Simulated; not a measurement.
# Single-point calculation, with input and output: GeBH5 (charge −1)

System: GeBH5, charge −1, multiplicity 2.
Method: PBE/def2-TZVPP, UKS.

The geometry was optimised with PBE0/def2-SVP.

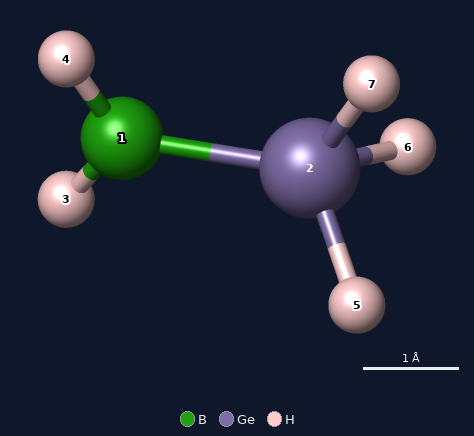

The input geometry (ball-and-stick view, seen at a tilt; atoms are numbered from 1 in the order of the input). Sticks mark near contacts. Bond lengths as drawn: B–Ge 2.03 Å, B–H 1.22 Å and Ge–H 1.57 to 1.59 Å.

### Summary

| quantity | value |
| --- | --- |
| outcome | converged |
| total energy | −2104.467960 hartree |
| basis functions | 149 |
| ⟨S²⟩ | 0.754 |
| SCF solution under orbital rotations | stable |
| hardware | 1 thread of Arm Neoverse V2, 24 GiB of memory available, shared host |
| wall time | 3.3 s |
| peak memory | 0.17 GiB |

### The input
```yaml
crystal:
  periodic: [false, false, false]
  atoms:
    - symbol: B
      position_ang: [0.000871, -1.281511, 0.282507]
    - symbol: Ge
      position_ang: [0.004334, 0.694008, -0.166584]
    - symbol: H
      position_ang: [-1.055319, -1.896769, 0.338795]
    - symbol: H
      position_ang: [1.065265, -1.845563, 0.491893]
    - symbol: H
      position_ang: [-0.590474, 1.177837, -1.556477]
    - symbol: H
      position_ang: [-0.784000, 1.705215, 0.768815]
    - symbol: H
      position_ang: [1.420624, 1.378784, -0.204649]
basis:
  gaussian:
    orbitals: def2-TZVPP
total_charge: -1
magnetization:
  spin_polarized: true
  initial_magnetization: 1
hamiltonian:
  xc: {name: PBE}
```

Launch command:
```bash
dft run job.yaml --threads 1 --pin off --max-ram 3480MiB --events-out events.jsonl --progress --plain --runs-dir runs
```

### Output
```
Functional definition: PBE
  name "PBE"
  parameter kappa = 0.804
  parameter beta = 0.06672455060314922
  exchange = pbe_x(kappa = kappa, mu = beta*pi^2/3)
  correlation = pbe_c(beta = beta)
822 factors; their error is unknown
mean field evaluation 1: about -57262.4193 eV, gradient 2.9e1 eV
mean field evaluation 2: about -57258.6266 eV, gradient 4.3e1 eV
mean field evaluation 4: about -57265.4845 eV, gradient 1.8e0 eV
mean field evaluation 8: about -57265.4905 eV, gradient 2.3e-2 eV
mean field evaluation 16: about -57265.4905 eV, gradient 2.7e-5 eV
mean field -57265.49046378 eV, -2104.4679586002 hartree, gradient 2.7e-5 eV, S^2 0.753833; 0 other end points of the search recorded, 0 dependent functions left out
reference -57265.49050545 eV, -2104.4679601317 hartree; 22, 21 occupied and 127, 128 virtual orbitals, 822 factors
Total energy: -57265.49050545 eV, -2104.4679601317 hartree
```
